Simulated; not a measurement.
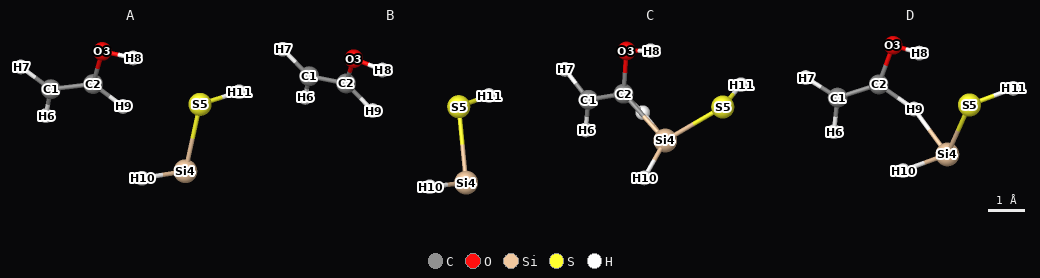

4 geometries from one relaxation of C$_{2}$H$_{6}$OSSi, in shuffled order. Style: ball-and-stick. Shown at a tilt.

The run was meant to prepare an end point of a later path (hydrogen shift) calculation, from a guessed geometry; whether the relaxed structure still is that end point isn't judged here.

Theory: RKS B3LYP/def2-SVP. Set-up: no spin polarisation; force threshold 0.02 eV/Å; at most 50 steps.

> Put them in the order of the run, from the start to the converged end.

C, D, A, B. They are steps 0, 7, 15, 32, at +70.7 kcal/mol, +15.3 kcal/mol, +0.58 kcal/mol relative to the last. After 31 accepted moves (32 points after the start) the energy has fallen by 70.7 kcal/mol. Largest force component: 7.2 eV/Å at the start, 0.02 eV/Å at the end. The line search rejected the trial step at point 24 of the run, counted from 0. The largest move after the best rigid fit is that of Si4, 2.36 Å. By element the largest moves are Si 2.36 Å, H 1.92 Å, C 1.02 Å, O 0.45 Å, S 0.14 Å. Among the contacts that change: C1–Si4 2.817 → 6.144 Å, C2–Si4 1.834 → 4.917 Å, Si4–H9 1.606 → 4.122 Å, Si4–H10 1.453 → 1.529 Å. Bonds break: C2–Si4 (1.83 → 4.92 Å), Si4–H9 (1.61 → 4.12 Å). Bond angles that change, for instance: C1–C2–H9 80.2° → 120.9°, O3–C2–H9 138.1° → 115.5°, S5–Si4–H10 111.1° → 89.5°.

The B3LYP/def2-SVP relaxation behind this (11 atoms in its input) took 82 s of wall time on 2 threads of Arm Neoverse V2, with a peak memory of 0.24 GiB. The command was `dft run input.yaml --threads 2 --pin off --max-ram 3072MiB --backend cpu --events-out ev --progress --plain --runs-dir out`. The host was shared, and the program was a development build.
